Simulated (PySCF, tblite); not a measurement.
# C₅H₄O₂S: deprotonation, part 3 of 3

tblite 0.8.0 and PySCF 2.14.0. Atoms count from 0.

### 16 Single point (C5H3O2S−, C=C([S-])C#CC(=O)O): B3LYP-D3(BJ)/ma-def2-SVP in acetone

Geometry: PBE0-D3(BJ)/def2-SVP.

Job settings and geometry (Å):

```
{"job": {"kind": "sp", "xc": "B3LYP", "basis": "ma-def2-SVP", "d3": "d3bj", "grid": 2, "solvent": "acetone"}, "charge": -1, "multiplicity": 1}
C     -2.198983    -0.852973    -0.115550
C     -1.503119     0.266858     0.233565
S     -2.077166     1.822461     0.718114
C     -0.070220     0.233204     0.225728
C      1.155965     0.226515     0.220948
C      2.578150     0.226291     0.247752
O      3.291383    -0.181964     1.142651
O      3.129275     0.737111    -0.882212
H     -3.292075    -0.827957    -0.115378
H     -1.686305    -1.777797    -0.395503
H      4.082356     0.669566    -0.723555
```

The log of the run:

```text
final grid: 106320 points
cycle   1  E = -740.7306315792  dE = -2.729e-03  |g| = 8.465e-02  |ddm| = 3.913e+00
cycle   2  E = -740.7244089769  dE =  6.223e-03  |g| = 1.719e-01  |ddm| = 6.256e-01
cycle   3  E = -740.7327792027  dE = -8.370e-03  |g| = 1.993e-02  |ddm| = 3.009e-01
cycle   4  E = -740.7328767886  dE = -9.759e-05  |g| = 6.155e-03  |ddm| = 5.390e-02
cycle   5  E = -740.7328862515  dE = -9.463e-06  |g| = 2.176e-03  |ddm| = 1.403e-02
cycle   6  E = -740.7328876596  dE = -1.408e-06  |g| = 7.816e-04  |ddm| = 7.101e-03
cycle   7  E = -740.7328878256  dE = -1.660e-07  |g| = 2.384e-04  |ddm| = 3.077e-03
cycle   8  E = -740.7328878425  dE = -1.691e-08  |g| = 7.670e-05  |ddm| = 7.842e-04
cycle   9  E = -740.7328878436  dE = -1.182e-09  |g| = 3.838e-05  |ddm| = 2.975e-04
converged SCF energy = -740.7328878436
```

Run time: 25 s. Hardware: 1 thread of Intel Xeon at 2.50GHz, shared host; peak memory 0.67 GiB.

### 17 Deprotonation: B3LYP-D3(BJ)/ma-def2-SVP

This step combines the energies above: geometries from PBE0-D3(BJ)/def2-SVP, zero-point and thermal terms from GFN2-xTB.

Job settings and geometry (Å):

```
{"job": {"kind": "ac", "geom": {"xc": "PBE0", "basis": "def2-SVP", "d3": "d3bj", "grid": 1}, "level": {"xc": "B3LYP", "basis": "ma-def2-SVP", "d3": "d3bj", "solvents": ["acetone"]}}, "charge": 0, "multiplicity": 1}
C     -2.332151    -0.738708    -0.078446
C     -1.563527     0.522399     0.168841
S     -2.251802     1.978224     0.440793
C     -0.146199     0.405603     0.174236
C      1.066510     0.288254     0.173741
C      2.502052     0.122566     0.273452
O      3.050026    -0.355945     1.230360
O      3.135118     0.561443    -0.814661
H     -3.408081    -0.527436    -0.105241
H     -2.117033    -1.468472     0.719859
H     -2.015239    -1.201149    -1.027403
H      4.082073     0.411653    -0.662553
```

Output (the driver's rows laid out field by field):

```text
deprotonation site by site, B3LYP-D3(BJ)/ma-def2-SVP // PBE0-D3(BJ)/def2-SVP

row 1
  formula                 C5H3O2S
  charge                  -1
  multiplicity            1
  smiles                  CC(=S)C#CC(=O)[O-]
  kept                    yes
  pieces                  1
  point_group             C1
  atom                    7
  element                 O
  electronic              1370.65
  enthalpy                1345.06
  free_energy             1314.23
  solution                acetone 1121.91
  share_gas               1.0
  share_solution          acetone 1.0

row 2
  formula                 C5H3O2S
  charge                  -1
  multiplicity            1
  smiles                  C=C([S-])C#CC(=O)O
  kept                    yes
  pieces                  1
  point_group             C1
  atom                    0
  element                 C
  electronic              1412.48
  enthalpy                1384.48
  free_energy             1356.28
  solution                acetone 1163.59
  share_gas               4.297e-08
  share_solution          acetone 4.989e-08
```

Run time: 10 min. Hardware: 1 thread of Intel Xeon at 2.50GHz, shared host; peak memory 0.67 GiB.

Energy needed to remove a proton (kJ/mol, gas phase, 298 K for the thermal columns):

| site | product | electronic | enthalpy | free energy |
| --- | --- | --- | --- | --- |
| O7 | CC(=S)C#CC(=O)[O-] | 1370.7 | 1345.1 | 1314.2 |
| C0 | C=C([S-])C#CC(=O)O | 1412.5 | 1384.5 | 1356.3 |

Free energies in a continuum (kJ/mol, same sign; the bare proton is left unsolvated, so these are no solution acidities or basicities): acetone: O7 1121.9, C0 1163.6.

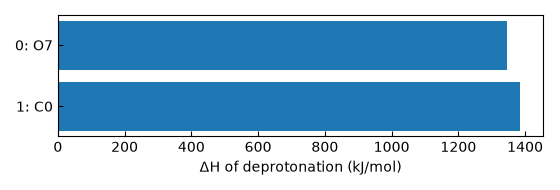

Energy needed to remove a proton, as enthalpies.

### 18 Single point (C₅H₄O₂S): TPSS-D3(BJ)/cc-pVDZ

Geometry: PBE0-D3(BJ)/def2-SVP.

The job, as its differences from that of step 17:

```diff
@@ -1,2 +1,2 @@
-{"job": {"kind": "ac", "geom": {"xc": "PBE0", "basis": "def2-SVP", "d3": "d3bj", "grid": 1}, "level": {"xc": "B3LYP", "basis": "ma-def2-SVP", "d3": "d3bj", "solvents": ["acetone"]}}, "charge": 0, "multiplicity": 1}
+{"job": {"kind": "sp", "xc": "TPSS", "basis": "cc-pVDZ", "d3": "d3bj", "grid": 4}, "charge": 0, "multiplicity": 1}
 C     -2.332151    -0.738708    -0.078446
```

The log of the run:

```text
coarse grid: 52464 points
cycle   1  E = -741.4097790376  dE =  1.331e+00  |g| = 1.044e+00  |ddm| = 7.945e+00
cycle   2  E = -739.0367048919  dE =  2.373e+00  |g| = 2.864e+00  |ddm| = 6.899e+00
cycle   3  E = -740.5697641016  dE = -1.533e+00  |g| = 1.666e+00  |ddm| = 6.097e+00
cycle   4  E = -741.5508869780  dE = -9.811e-01  |g| = 5.343e-01  |ddm| = 2.930e+00
cycle   5  E = -741.5320685930  dE =  1.882e-02  |g| = 4.916e-01  |ddm| = 1.601e+00
cycle   6  E = -741.6202145112  dE = -8.815e-02  |g| = 1.356e-01  |ddm| = 1.039e+00
cycle   7  E = -741.6238329642  dE = -3.618e-03  |g| = 7.479e-02  |ddm| = 3.261e-01
cycle   8  E = -741.6242612825  dE = -4.283e-04  |g| = 5.758e-02  |ddm| = 1.713e-01
cycle   9  E = -741.6250930107  dE = -8.317e-04  |g| = 1.760e-02  |ddm| = 9.235e-02
cycle  10  E = -741.6251628531  dE = -6.984e-05  |g| = 7.259e-03  |ddm| = 3.436e-02
cycle  11  E = -741.6251742564  dE = -1.140e-05  |g| = 1.458e-03  |ddm| = 1.092e-02
cycle  12  E = -741.6251747963  dE = -5.399e-07  |g| = 2.764e-04  |ddm| = 3.133e-03
final grid: 291088 points
cycle  13  E = -741.6253492965  dE =  1.273e-07  |g| = 7.980e-04  |ddm| = 4.563e-03
cycle  14  E = -741.6253475666  dE =  1.730e-06  |g| = 2.442e-03  |ddm| = 5.670e-03
cycle  15  E = -741.6253494720  dE = -1.905e-06  |g| = 3.292e-04  |ddm| = 4.399e-03
cycle  16  E = -741.6253495014  dE = -2.937e-08  |g| = 4.582e-05  |ddm| = 5.775e-04
cycle  17  E = -741.6253495017  dE = -3.411e-10  |g| = 2.683e-05  |ddm| = 1.074e-04
converged SCF energy = -741.6253495017
```

Wall time 86 s (1 thread of Intel Xeon at 2.50GHz, shared host); peak memory 0.49 GiB.

### 19 Single point (C5H3O2S−, CC(=S)C#CC(=O)[O-]): TPSS-D3(BJ)/cc-pVDZ

Geometry: PBE0-D3(BJ)/def2-SVP.

Job settings and geometry (Å):

```
{"job": {"kind": "sp", "xc": "TPSS", "basis": "cc-pVDZ", "d3": "d3bj", "grid": 4}, "charge": -1, "multiplicity": 1}
C     -2.277086    -0.727376    -0.112212
C     -1.560885     0.567633     0.181605
S     -2.410657     1.962778     0.457749
C     -0.165666     0.487758     0.200915
C      1.056934     0.331070     0.208165
C      2.544414     0.104970     0.234171
O      2.963182    -0.238592     1.346608
O      3.107213     0.283465    -0.851499
H     -3.363856    -0.573608    -0.100093
H     -1.997600    -1.489365     0.633647
H     -1.964850    -1.116239    -1.095316
```

The log of the run:

```text
coarse grid: 49992 points
cycle   1  E = -740.7889288301  dE =  1.239e+00  |g| = 1.200e+00  |ddm| = 7.673e+00
cycle   2  E = -735.2745216394  dE =  5.514e+00  |g| = 3.713e+00  |ddm| = 1.233e+01
cycle   3  E = -740.6203827600  dE = -5.346e+00  |g| = 1.130e+00  |ddm| = 1.086e+01
cycle   4  E = -741.0333967528  dE = -4.130e-01  |g| = 4.598e-01  |ddm| = 2.217e+00
cycle   5  E = -741.0194703196  dE =  1.393e-02  |g| = 4.986e-01  |ddm| = 1.779e+00
cycle   6  E = -741.0773113448  dE = -5.784e-02  |g| = 1.718e-01  |ddm| = 9.669e-01
cycle   7  E = -741.0885577725  dE = -1.125e-02  |g| = 5.199e-02  |ddm| = 4.200e-01
cycle   8  E = -741.0890896974  dE = -5.319e-04  |g| = 3.236e-02  |ddm| = 1.478e-01
cycle   9  E = -741.0893199979  dE = -2.303e-04  |g| = 1.820e-02  |ddm| = 6.780e-02
cycle  10  E = -741.0893801098  dE = -6.011e-05  |g| = 9.270e-03  |ddm| = 4.032e-02
cycle  11  E = -741.0894027861  dE = -2.268e-05  |g| = 1.608e-03  |ddm| = 1.675e-02
cycle  12  E = -741.0894035374  dE = -7.513e-07  |g| = 2.532e-04  |ddm| = 3.961e-03
final grid: 275376 points
cycle  13  E = -741.0895702565  dE =  7.995e-09  |g| = 4.915e-04  |ddm| = 4.039e-03
cycle  14  E = -741.0895698629  dE =  3.935e-07  |g| = 1.191e-03  |ddm| = 3.198e-03
cycle  15  E = -741.0895703096  dE = -4.466e-07  |g| = 3.053e-04  |ddm| = 2.384e-03
cycle  16  E = -741.0895703298  dE = -2.028e-08  |g| = 7.831e-05  |ddm| = 5.639e-04
cycle  17  E = -741.0895703315  dE = -1.666e-09  |g| = 2.955e-05  |ddm| = 1.858e-04
converged SCF energy = -741.0895703315
```

Wall time 82 s (1 thread of Intel Xeon at 2.50GHz, shared host); peak memory 0.49 GiB.

### 20 Single point (C₅H₄O₂S): TPSS-D3(BJ)/cc-pVDZ in 1,4-dioxane

Geometry: PBE0-D3(BJ)/def2-SVP.

Job settings and geometry (Å):

```
{"job": {"kind": "sp", "xc": "TPSS", "basis": "cc-pVDZ", "d3": "d3bj", "grid": 4, "solvent": "1,4-dioxane"}, "charge": 0, "multiplicity": 1}
C     -2.332151    -0.738708    -0.078446
C     -1.563527     0.522399     0.168841
S     -2.251802     1.978224     0.440793
C     -0.146199     0.405603     0.174236
C      1.066510     0.288254     0.173741
C      2.502052     0.122566     0.273452
O      3.050026    -0.355945     1.230360
O      3.135118     0.561443    -0.814661
H     -3.408081    -0.527436    -0.105241
H     -2.117033    -1.468472     0.719859
H     -2.015239    -1.201149    -1.027403
H      4.082073     0.411653    -0.662553
```

The log of the run:

```text
final grid: 291088 points
cycle   1  E = -741.6298591012  dE =  1.345e-04  |g| = 3.939e-02  |ddm| = 2.502e-01
cycle   2  E = -741.6263078540  dE =  3.551e-03  |g| = 1.226e-01  |ddm| = 2.852e-01
cycle   3  E = -741.6303019266  dE = -3.994e-03  |g| = 6.093e-03  |ddm| = 1.980e-01
cycle   4  E = -741.6303105747  dE = -8.648e-06  |g| = 3.548e-03  |ddm| = 2.076e-02
cycle   5  E = -741.6303136253  dE = -3.051e-06  |g| = 1.213e-03  |ddm| = 6.774e-03
cycle   6  E = -741.6303140615  dE = -4.362e-07  |g| = 2.924e-04  |ddm| = 2.367e-03
cycle   7  E = -741.6303140811  dE = -1.959e-08  |g| = 1.287e-04  |ddm| = 6.101e-04
cycle   8  E = -741.6303140845  dE = -3.437e-09  |g| = 4.364e-05  |ddm| = 2.454e-04
converged SCF energy = -741.6303140845
```

It took 71 s on 1 thread of Intel Xeon at 2.50GHz, shared host; peak memory 0.68 GiB.

### 21 Single point (C₅H₃O₂S−, CC(=S)C#CC(=O)[O-]): TPSS-D3(BJ)/cc-pVDZ in 1,4-dioxane

Geometry: PBE0-D3(BJ)/def2-SVP.

Job settings and geometry (Å):

```
{"job": {"kind": "sp", "xc": "TPSS", "basis": "cc-pVDZ", "d3": "d3bj", "grid": 4, "solvent": "1,4-dioxane"}, "charge": -1, "multiplicity": 1}
C     -2.277086    -0.727376    -0.112212
C     -1.560885     0.567633     0.181605
S     -2.410657     1.962778     0.457749
C     -0.165666     0.487758     0.200915
C      1.056934     0.331070     0.208165
C      2.544414     0.104970     0.234171
O      2.963182    -0.238592     1.346608
O      3.107213     0.283465    -0.851499
H     -3.363856    -0.573608    -0.100093
H     -1.997600    -1.489365     0.633647
H     -1.964850    -1.116239    -1.095316
```

The log of the run:

```text
final grid: 275376 points
cycle   1  E = -741.1332420638  dE =  1.093e-03  |g| = 7.356e-02  |ddm| = 3.506e-01
cycle   2  E = -741.1069565819  dE =  2.629e-02  |g| = 2.917e-01  |ddm| = 7.331e-01
cycle   3  E = -741.1351121405  dE = -2.816e-02  |g| = 1.652e-02  |ddm| = 5.668e-01
cycle   4  E = -741.1351623540  dE = -5.021e-05  |g| = 1.131e-02  |ddm| = 4.507e-02
cycle   5  E = -741.1351871949  dE = -2.484e-05  |g| = 4.746e-03  |ddm| = 2.169e-02
cycle   6  E = -741.1351909833  dE = -3.788e-06  |g| = 2.676e-03  |ddm| = 9.415e-03
cycle   7  E = -741.1351928554  dE = -1.872e-06  |g| = 3.604e-04  |ddm| = 4.423e-03
cycle   8  E = -741.1351928851  dE = -2.973e-08  |g| = 6.952e-05  |ddm| = 6.898e-04
cycle   9  E = -741.1351928857  dE = -6.009e-10  |g| = 4.640e-05  |ddm| = 1.818e-04
converged SCF energy = -741.1351928857
```

Wall time 73 s (1 thread of Intel Xeon at 2.50GHz, shared host); peak memory 0.66 GiB.

### 22 Single point (C₅H₃O₂S−, C=C([S-])C#CC(=O)O): TPSS-D3(BJ)/cc-pVDZ

Geometry: PBE0-D3(BJ)/def2-SVP.

Job settings and geometry (Å):

```
{"job": {"kind": "sp", "xc": "TPSS", "basis": "cc-pVDZ", "d3": "d3bj", "grid": 4}, "charge": -1, "multiplicity": 1}
C     -2.198983    -0.852973    -0.115550
C     -1.503119     0.266858     0.233565
S     -2.077166     1.822461     0.718114
C     -0.070220     0.233204     0.225728
C      1.155965     0.226515     0.220948
C      2.578150     0.226291     0.247752
O      3.291383    -0.181964     1.142651
O      3.129275     0.737111    -0.882212
H     -3.292075    -0.827957    -0.115378
H     -1.686305    -1.777797    -0.395503
H      4.082356     0.669566    -0.723555
```

The log of the run:

```text
coarse grid: 49992 points
cycle   1  E = -740.8163086215  dE =  1.274e+00  |g| = 1.090e+00  |ddm| = 7.858e+00
cycle   2  E = -739.9362522995  dE =  8.801e-01  |g| = 2.245e+00  |ddm| = 6.651e+00
cycle   3  E = -740.9668277050  dE = -1.031e+00  |g| = 6.454e-01  |ddm| = 4.944e+00
cycle   4  E = -741.0649197411  dE = -9.809e-02  |g| = 1.712e-01  |ddm| = 1.218e+00
cycle   5  E = -741.0689074274  dE = -3.988e-03  |g| = 9.356e-02  |ddm| = 4.241e-01
cycle   6  E = -741.0709604685  dE = -2.053e-03  |g| = 5.053e-02  |ddm| = 2.527e-01
cycle   7  E = -741.0717199027  dE = -7.594e-04  |g| = 1.272e-02  |ddm| = 9.720e-02
cycle   8  E = -741.0717535459  dE = -3.364e-05  |g| = 5.584e-03  |ddm| = 3.215e-02
cycle   9  E = -741.0717648370  dE = -1.129e-05  |g| = 2.116e-03  |ddm| = 1.443e-02
cycle  10  E = -741.0717659126  dE = -1.076e-06  |g| = 9.873e-04  |ddm| = 4.433e-03
final grid: 275376 points
cycle  11  E = -741.0719600050  dE =  2.673e-06  |g| = 3.237e-03  |ddm| = 7.384e-03
cycle  12  E = -741.0719284956  dE =  3.151e-05  |g| = 1.098e-02  |ddm| = 2.008e-02
cycle  13  E = -741.0719629355  dE = -3.444e-05  |g| = 3.645e-04  |ddm| = 1.559e-02
cycle  14  E = -741.0719629822  dE = -4.676e-08  |g| = 1.193e-04  |ddm| = 9.998e-04
cycle  15  E = -741.0719629866  dE = -4.346e-09  |g| = 3.427e-05  |ddm| = 2.614e-04
converged SCF energy = -741.0719629866
```

It took 75 s on 1 thread of Intel Xeon at 2.50GHz, shared host; peak memory 0.5 GiB.

### 23 Single point (C5H3O2S−, C=C([S-])C#CC(=O)O): TPSS-D3(BJ)/cc-pVDZ in 1,4-dioxane

Geometry: PBE0-D3(BJ)/def2-SVP.

The job, as its differences from that of step 22:

```diff
@@ -1,2 +1,2 @@
-{"job": {"kind": "sp", "xc": "TPSS", "basis": "cc-pVDZ", "d3": "d3bj", "grid": 4}, "charge": -1, "multiplicity": 1}
+{"job": {"kind": "sp", "xc": "TPSS", "basis": "cc-pVDZ", "d3": "d3bj", "grid": 4, "solvent": "1,4-dioxane"}, "charge": -1, "multiplicity": 1}
 C     -2.198983    -0.852973    -0.115550
```

The log of the run:

```text
final grid: 275376 points
cycle   1  E = -741.1175012561  dE =  7.644e-04  |g| = 6.820e-02  |ddm| = 3.880e-01
cycle   2  E = -741.1031918477  dE =  1.431e-02  |g| = 2.176e-01  |ddm| = 5.481e-01
cycle   3  E = -741.1192224349  dE = -1.603e-02  |g| = 1.404e-02  |ddm| = 3.870e-01
cycle   4  E = -741.1192653776  dE = -4.294e-05  |g| = 8.039e-03  |ddm| = 3.951e-02
cycle   5  E = -741.1192787545  dE = -1.338e-05  |g| = 2.291e-03  |ddm| = 1.329e-02
cycle   6  E = -741.1192801226  dE = -1.368e-06  |g| = 9.198e-04  |ddm| = 5.341e-03
cycle   7  E = -741.1192803138  dE = -1.912e-07  |g| = 2.519e-04  |ddm| = 1.627e-03
cycle   8  E = -741.1192803258  dE = -1.200e-08  |g| = 1.296e-04  |ddm| = 5.591e-04
cycle   9  E = -741.1192803296  dE = -3.819e-09  |g| = 2.823e-05  |ddm| = 2.198e-04
converged SCF energy = -741.1192803296
```

It took 72 s on 1 thread of Intel Xeon at 2.50GHz, shared host; peak memory 0.65 GiB.

### 24 Deprotonation: TPSS-D3(BJ)/cc-pVDZ

This step combines the energies above: geometries from PBE0-D3(BJ)/def2-SVP, zero-point and thermal terms from GFN2-xTB.

Job settings and geometry (Å):

```
{"job": {"kind": "ac", "geom": {"xc": "PBE0", "basis": "def2-SVP", "d3": "d3bj", "grid": 1}, "level": {"xc": "TPSS", "basis": "cc-pVDZ", "d3": "d3bj", "grid": 4, "solvents": ["1,4-dioxane"]}}, "charge": 0, "multiplicity": 1}
C     -2.332151    -0.738708    -0.078446
C     -1.563527     0.522399     0.168841
S     -2.251802     1.978224     0.440793
C     -0.146199     0.405603     0.174236
C      1.066510     0.288254     0.173741
C      2.502052     0.122566     0.273452
O      3.050026    -0.355945     1.230360
O      3.135118     0.561443    -0.814661
H     -3.408081    -0.527436    -0.105241
H     -2.117033    -1.468472     0.719859
H     -2.015239    -1.201149    -1.027403
H      4.082073     0.411653    -0.662553
```

Output (the driver's rows laid out field by field):

```text
deprotonation site by site, TPSS-D3(BJ)/cc-pVDZ // PBE0-D3(BJ)/def2-SVP

row 1
  formula                 C5H3O2S
  charge                  -1
  multiplicity            1
  smiles                  CC(=S)C#CC(=O)[O-]
  kept                    yes
  pieces                  1
  point_group             C1
  atom                    7
  element                 O
  electronic              1406.69
  enthalpy                1381.1
  free_energy             1350.27
  solution                1,4-dioxane 1243.52
  share_gas               1.0
  share_solution          1,4-dioxane 1.0

row 2
  formula                 C5H3O2S
  charge                  -1
  multiplicity            1
  smiles                  C=C([S-])C#CC(=O)O
  kept                    yes
  pieces                  1
  point_group             C1
  atom                    0
  element                 C
  electronic              1452.92
  enthalpy                1424.91
  free_energy             1396.71
  solution                1,4-dioxane 1285.51
  share_gas               7.312e-09
  share_solution          1,4-dioxane 4.402e-08
```

Wall time 7.7 min (1 thread of Intel Xeon at 2.50GHz, shared host); peak memory 0.65 GiB.

Energy needed to remove a proton (kJ/mol, gas phase, 298 K for the thermal columns):

| site | product | electronic | enthalpy | free energy |
| --- | --- | --- | --- | --- |
| O7 | CC(=S)C#CC(=O)[O-] | 1406.7 | 1381.1 | 1350.3 |
| C0 | C=C([S-])C#CC(=O)O | 1452.9 | 1424.9 | 1396.7 |

Free energies in a continuum (kJ/mol, same sign; the bare proton is left unsolvated, so these are no solution acidities or basicities): 1,4-dioxane: O7 1243.5, C0 1285.5.

### 25 Results

The summary covers parts 1 to 3.

```
                                          quantity                  value
         strongest single infrared mode (GFN2-xTB)  1759 cm⁻¹, 557 km/mol
                      zero-point energy (GFN2-xTB)          47.6 kcal/mol
                                       point group                     C1
              rotational constants (main isotopes)   3.99, 0.68, 0.63 GHz
ΔH of deprotonation, O7 (B3LYP-D3(BJ)/ma-def2-SVP)          1345.1 kJ/mol
ΔH of deprotonation, C0 (B3LYP-D3(BJ)/ma-def2-SVP)          1384.5 kJ/mol
     ΔH of deprotonation, O7 (TPSS-D3(BJ)/cc-pVDZ)          1381.1 kJ/mol
     ΔH of deprotonation, C0 (TPSS-D3(BJ)/cc-pVDZ)          1424.9 kJ/mol
```

**Reading.** No mode is imaginary among the 30: a minimum at this level. The strongest single mode, at 1759 cm⁻¹, moves mainly C5 and O6. Unscaled tight-binding wavenumbers are off by several per cent, some by more. Its intensities can rank the bands wrongly. Relaxing lowered the energy by 0.054 eV in 8 steps; the close pair that moved most is C1–C3, from 1.400 to 1.422 Å (PBE0/def2-SVP). At B3LYP-D3(BJ)/ma-def2-SVP the ΔH of deprotonation runs from 1345.1 kJ/mol (O7) to 1384.5 kJ/mol (C0). At TPSS-D3(BJ)/cc-pVDZ the ΔH of deprotonation runs from 1381.1 kJ/mol (O7) to 1424.9 kJ/mol (C0). cc-pVDZ has no diffuse functions, so free anions lie too high and their energies here are off.
